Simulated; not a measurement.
Input file:

```
crystal:
  periodic: [false, false, false]
  atoms:
    - { symbol: Al, position_ang: [-1.0144, 1.4656, -0.6044] }
    - { symbol: O, position_ang: [0.0811, -0.2404, 0.1908] }
    - { symbol: C, position_ang: [0.4559, -1.407, 0.8694] }
    - { symbol: H, position_ang: [-2.2216, 1.0777, -1.4639] }
    - { symbol: H, position_ang: [-1.0779, 2.6012, 0.4188] }
    - { symbol: H, position_ang: [0.8997, 0.2313, -0.6593] }
    - { symbol: Cl, position_ang: [1.2361, 1.4163, -1.9085] }
    - { symbol: H, position_ang: [0.6915, -2.2016, 0.157] }
    - { symbol: H, position_ang: [1.3263, -1.216, 1.5034] }
    - { symbol: H, position_ang: [-0.3767, -1.7271, 1.4968] }
basis:
  gaussian: { orbitals: def2-SVP }
hamiltonian:
  xc: r2scan
relax:
  f_tol: 0.15
  max_steps: 25
  restrain:
    - { distance: [0, 6], at: 2.23, k: 30.0 }
    - { distance: [5, 1], at: 0.97, k: 30.0 }
    - { distance: [0, 1], at: 3.17, k: 30.0 }
    - { distance: [5, 6], at: 2.63, k: 30.0 }
output:
  orbitals: {}
```

Run with:

```sh
dft run input.yaml --threads 2 --pin off --max-ram 3072MiB --backend cpu --events-out ev --progress --plain --runs-dir out
```

The fields are those of the run's last geometry, not of the input's.

Not at a stationary point (largest force 1.1 eV/Å).

Method: RKS r2SCAN/def2-SVP.

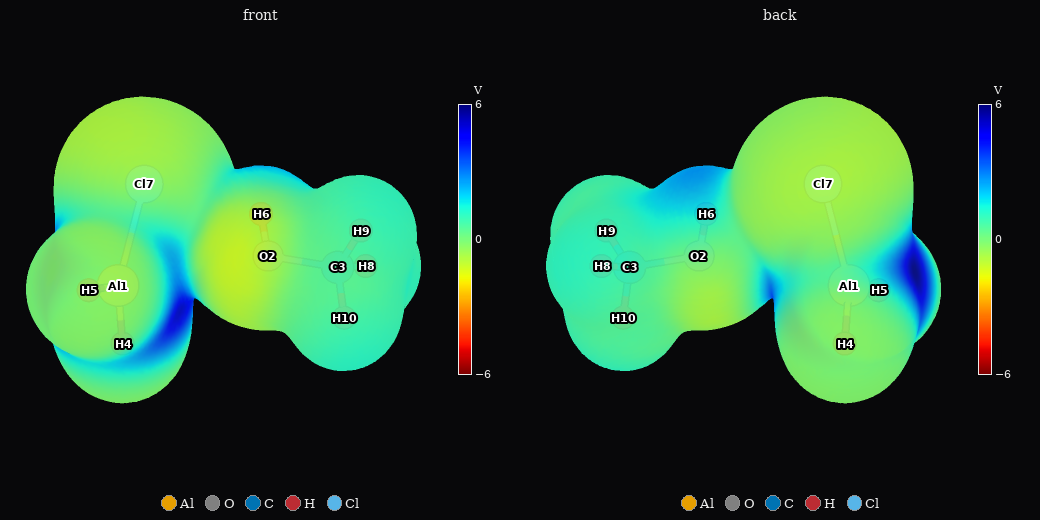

AlClH2···CH4O. The electrostatic potential painted on the density surface at 0.004 e/bohr³, seen from the front and from behind; the colour scale runs from red (negative) to blue (positive).

### Describe the electrostatic potential map.

The most negative region (about −1.3 V) lies over O2, the most positive (about +5.1 V) over Al1. O2 is a likely acceptor of a hydrogen bond.

Timing: the r2SCAN/def2-SVP relaxation behind this (10 atoms in its input) needed 21 s (wall time) on 2 threads of AMD EPYC 7B13 (Zen 3), with a peak memory of 0.19 GiB. The host was shared, and the program was a development build.
